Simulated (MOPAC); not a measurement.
**C2H10GaNS (SMILES C[CH](S)[GaH2-][NH3+]): MNDO (COSMO ethanol)**

What is the energy difference between two shapes of C2H10GaNS at MNDO (COSMO ethanol)? 

The calculation is run with MOPAC 23.2.5.

6 further runs of the same task are left out: 3 that didn't finish, 3 set aside as unsound or not needed.

### 1 The structure to begin with

C2H10GaNS: 15 atoms, total charge 0, spin state singlet. SMILES: `C[CH](S)[GaH2-][NH3+]`. The shape comes from GFN2-xTB, which is rough for such elements, and wasn't checked as a minimum. This is one conformer, not always the lowest.

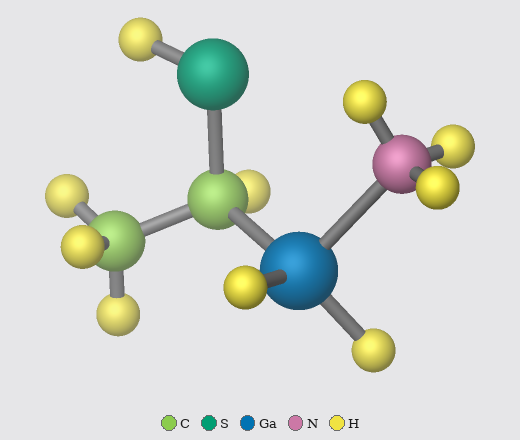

The structure, seen from a chosen angle (carbon green, sulfur teal, gallium blue, nitrogen pink, hydrogen yellow).

### 2 Energy and forces at MNDO (COSMO ethanol)

The input, run.mop:

```
1SCF EPS=24.9 GRADIENTS SINGLET MNDO AUX(PRECISION=6) THREADS=1
C2H10GaNS gradient
C[CH](S)[GaH2-][NH3+]
C     0.000000  0    0.000000  0    0.000000  0   0   0   0
C     1.524396  1    0.000000  0    0.000000  0   1   0   0
S     1.843698  1  109.633330  1    0.000000  0   2   1   0
Ga    2.041983  1  111.292120  1  112.285180  1   2   1   3
N     2.140156  1  104.366910  1 -151.566860  1   4   2   1
H     1.093026  1  109.115720  1  178.338880  1   1   2   3
H     1.093983  1  108.587450  1  122.382980  1   1   6   2
H     1.093259  1  108.172980  1  117.634310  1   1   6   7
H     1.096772  1  109.782090  1   63.094430  1   2   1   6
H     1.332885  1   98.601210  1   71.275870  1   3   2   9
H     1.546795  1  114.208280  1 -174.053420  1   4   2   9
H     1.551881  1  116.598250  1  102.616910  1   4  11   5
H     1.021781  1  108.467740  1  -67.492410  1   5   4  11
H     1.020522  1  108.107690  1 -120.536460  1   5  13   4
H     1.020677  1  108.072250  1  116.189040  1   5  14  13
```

Run with:

```bash
$ mopac run.mop
```

run.out, shortened:

```text
MOPAC v23.2.5
MNDO CALCULATION RESULTS
[...]
           Empirical Formula: C2 H10 N S Ga  =    15 atoms
      MOLECULAR POINT GROUP   :   C1
[...]
     SCF FIELD WAS ACHIEVED
[...]
          FINAL HEAT OF FORMATION =         11.82016 KCAL/MOL =      49.45554 KJ/MOL
          VAN DER WAALS AREA      =        148.60 SQUARE ANGSTROMS
          DIELECTRIC ENERGY       =         -0.46248 EV
          COSMO AREA              =        148.60 SQUARE ANGSTROMS
          COSMO VOLUME            =        143.51 CUBIC ANGSTROMS
          GRADIENT NORM           =         98.87553          =       25.52955 PER ATOM
          IONIZATION POTENTIAL    =          9.437261 EV
          HOMO LUMO ENERGIES (EV) =         -9.437  0.203
          NO. OF FILLED LEVELS    =         16
          MOLECULAR WEIGHT        =        149.9027         POINT GROUP:  C1
[...]
                             CARTESIAN COORDINATES
   1    C        0.000000000     0.000000000     0.000000000
   2    C        1.524396000     0.000000000     0.000000000
   3    S        2.143877652     1.736509372     0.000000000
   4   Ga        2.265887176    -0.721497814     1.760490361
   5    N        4.157413652     0.255320464     1.980083959
   6    H       -0.357941037    -1.032321558    -0.029937469
   7    H       -0.410532206     0.536513715    -0.860473791
   8    H       -0.378807623     0.465874388     0.913608822
   9    H        1.895591678    -0.440148894    -0.933483551
  10    H        1.360825395     2.227501001    -0.960384718
  11    H        1.580799864    -0.144076495     3.021368931
  12    H        2.778075479    -2.183313931     1.855839304
  13    H        4.021398715     1.258677941     1.842933959
[...]
              NET ATOMIC CHARGES AND DIPOLE CONTRIBUTIONS
  ATOM NO.   TYPE          CHARGE      No. of ELECS.   s-Pop       p-Pop
    1          C           0.053462        3.9465     1.20782     2.73871
    2          C          -0.325452        4.3255     1.30297     3.02249
    3          S          -0.089990        6.0900     1.83654     4.25345
    4         Ga           0.658167        2.3418     0.67329     1.66855
    5          N          -0.224653        5.2247     1.52968     3.69498
    6          H          -0.005330        1.0053     1.00533
    7          H          -0.014404        1.0144     1.01440
    8          H          -0.008142        1.0081     1.00814
    9          H           0.013657        0.9863     0.98634
   10          H          -0.014857        1.0149     1.01486
   11          H          -0.259190        1.2592     1.25919
   12          H          -0.251808        1.2518     1.25181
[...]
 DIPOLE           X         Y         Z       TOTAL
 POINT-CHG.     4.199     0.249     2.018     4.665
 HYBRID        -0.358     0.464    -1.634     1.736
 SUM            3.841     0.714     0.384     3.925
[...]
 * JOB ENDED NORMALLY *
[...]
```

It took 0.04 s on 1 thread of Arm Neoverse N1, shared host.

### 3 The distorted shape

The input, mol.mop:

```
1SCF GRADIENTS EPS=24.9 MNDO THREADS=1 AUX(PRECISION=6)
C2H10GaNS, MNDO

C     0.000000  0    0.000000  0    0.000000  0   0   0   0
C     1.511616  1    0.000000  0    0.000000  0   1   0   0
S     1.863403  1  109.444490  1    0.000000  0   2   1   0
Ga    2.047955  1  109.115190  1  109.095370  1   2   1   3
N     2.160678  1  104.384910  1 -151.873010  1   4   2   1
H     1.112879  1  111.611420  1 -178.290840  1   1   2   3
H     1.108360  1  110.843610  1  125.605810  1   1   6   2
H     1.136186  1  102.450320  1 -113.042790  1   1   7   6
H     1.068152  1  111.375560  1  -60.458460  1   2   1   7
H     1.300792  1   96.219980  1   69.911320  1   3   2   9
H     1.534742  1  116.033580  1 -176.484530  1   4   2   9
H     1.607731  1  114.402540  1  100.910480  1   4  11   5
H     0.973201  1  109.555630  1  -68.605000  1   5   4  11
H     1.012415  1  110.149940  1 -119.760800  1   5  13   4
H     1.013035  1  108.902960  1 -118.999990  1   5  13  14
```

Run with:

```bash
$ mopac mol.mop
```

mol.out, shortened:

```text
MOPAC v23.2.5
MNDO CALCULATION RESULTS
[...]
           Empirical Formula: C2 H10 N S Ga  =    15 atoms
      MOLECULAR POINT GROUP   :   C1
[...]
     SCF FIELD WAS ACHIEVED
[...]
          FINAL HEAT OF FORMATION =         15.24000 KCAL/MOL =      63.76415 KJ/MOL
          VAN DER WAALS AREA      =        148.98 SQUARE ANGSTROMS
          DIELECTRIC ENERGY       =         -0.45603 EV
          COSMO AREA              =        148.98 SQUARE ANGSTROMS
          COSMO VOLUME            =        144.48 CUBIC ANGSTROMS
          GRADIENT NORM           =        106.74146          =       27.56053 PER ATOM
          IONIZATION POTENTIAL    =          9.476515 EV
          HOMO LUMO ENERGIES (EV) =         -9.477  0.155
          NO. OF FILLED LEVELS    =         16
          MOLECULAR WEIGHT        =        149.9027         POINT GROUP:  C1
[...]
              NET ATOMIC CHARGES AND DIPOLE CONTRIBUTIONS
  ATOM NO.   TYPE          CHARGE      No. of ELECS.   s-Pop       p-Pop
    1          C           0.053674        3.9463     1.21560     2.73073
    2          C          -0.322265        4.3223     1.29410     3.02816
    3          S          -0.085447        6.0854     1.83698     4.24847
    4         Ga           0.655660        2.3443     0.68512     1.65922
    5          N          -0.226752        5.2268     1.51204     3.71472
    6          H           0.001027        0.9990     0.99897
    7          H          -0.018921        1.0189     1.01892
    8          H          -0.016846        1.0168     1.01685
    9          H           0.023825        0.9762     0.97618
   10          H          -0.020632        1.0206     1.02063
   11          H          -0.259426        1.2594     1.25943
   12          H          -0.250725        1.2507     1.25072
[...]
 DIPOLE           X         Y         Z       TOTAL
 POINT-CHG.     4.121     0.128     1.971     4.570
 HYBRID        -0.326     0.411    -1.698     1.777
 SUM            3.795     0.539     0.273     3.842
[...]
 * JOB ENDED NORMALLY *
[...]
```

Run time: 0.04 s. Hardware: 1 thread of Arm Neoverse N1, shared host.

### 4 Outcome

At MNDO (COSMO ethanol):

```
                              quantity          value
            first shape: dipole moment         3.93 D
              first shape: HOMO energy       -9.44 eV
              first shape: LUMO energy        0.20 eV
            first shape: HOMO–LUMO gap        9.64 eV
        first shape: heat of formation  11.8 kcal/mol
        distorted shape: dipole moment         3.84 D
          distorted shape: HOMO energy       -9.48 eV
          distorted shape: LUMO energy        0.15 eV
        distorted shape: HOMO–LUMO gap        9.63 eV
    distorted shape: heat of formation  15.2 kcal/mol
energy change with the atoms displaced       0.148 eV
```

With the atoms displaced the energy rises by 0.15 eV (3.4 kcal/mol). The first shape isn't relaxed at this level, so the change isn't measured from a minimum.
